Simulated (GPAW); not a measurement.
# 1T-ZnBr2 monolayer: dipole along the normal against field, fitted and tested on a withheld row

System: 1T-ZnBr2 monolayer, 2 Br and 1 Zn in the cell. Cell as run: a = 3.797, b = 3.797, c = 16.965 Å, angles 90.0, 90.0, 120.0°, 3 atoms. From the study “Screening of a field by 1T-ZnBr2 monolayer”.

Method: GPAW, PAW setups; layer in a repeated cell with vacuum, relaxation of atoms and in-plane cell; induced dipole against applied field (GPAW 26.7.0). Settings shared by all rows: cutoff 400 eV. The levels nearest the Fermi level on the mesh lie 3.50 eV apart, so the slab is gapped there: the smearing puts the Fermi level inside the gap, and from either face the ionisation energy is the work function plus 2.1 eV. Both are Kohn-Sham levels on the mesh, and semilocal gaps are too small, so the affinity tends to come out too large and the ionisation energy too small. The layer's cell and atoms come from the relaxation; spin-orbit coupling and temperature are left out.

Computed values, one withheld:

```csv
field (V/Å),dipole along the normal (e·Å)
-0.2,-0.0630
-0.1,-0.0315
-0.05,-0.0158
0,-0.0003
0.05,0.0158
0.1,0.0315
0.2,0.0631
0.3,?
```

**Question.** What dipole along the normal should the row at field = 0.3 V/Å hold? Fit a suitable law to the other rows.

**Law.** In a weak field the induced dipole is proportional to the field, so the points should lie on a straight line whose intercept is the permanent dipole. In symbols, p = c0 + c1 F, with dipole along the normal in e·Å.

**Fit.** Least squares on 7 rows: the means are -3.9651e-18 for F and -2.8571e-5 for the value; the sums about the means are Sxx = 0.105 and Sxy = 0.0331. So c1 = Sxy/Sxx = 0.315238 and c0 = -2.8571e-5 − c1 × (-3.9651e-18) = -2.8571e-5.

```csv
field (V/Å),computed,fit,computed − fit
-0.2,-0.0630,-0.06308,0.00008
-0.1,-0.0315,-0.03155,0.00005
-0.05,-0.0158,-0.01579,-0.00001
0,-0.0003,-0.00003,-0.00027
0.05,0.0158,0.01573,0.00007
0.1,0.0315,0.03150,0.00000
0.2,0.0631,0.06302,0.00008
```

The slope, 0.315 e Å²/V, is the response of the cell; times 14.40 eV Å it is a polarisability volume α of 4.54 Å³. Over the cell's area of 12.49 Å², 4πα/A = 4.57 Å, which in a slab model is d (1 − 1/ε).

**Prediction.** At field = 0.3 V/Å the law predicts 0.09454 e·Å. The computed value is 0.0946 e·Å, within one unit of its last digit of the prediction. The row lies beyond the fitted rows, so this is an extrapolation. The miss is of the size of the rounding of the printed values.

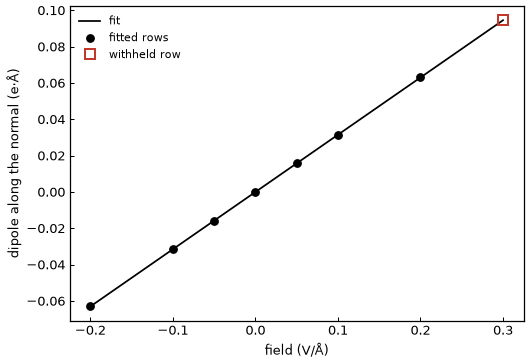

The rows, the fitted law and the withheld row.

Measured cost of this study's runs, whether or not they are used above (GPAW, whole script, PBE, ZnBr2, 3 atoms, k-mesh 12×12, cutoff 400 eV): 8 runs, 19 to 56 s each, on 1 thread of Intel Xeon Platinum 8581C at 2.10GHz (Emerald Rapids), shared host.

[Logs are printed without paths, hosts, clocks, repeated set-up lines and the standing remarks that a program may print on its own settings, such as how far it seeks lower states.]

[Hosts, paths, dates, database ids (printed as entryN), source tags and the programs' standing remarks are cut or masked in the printed files.]
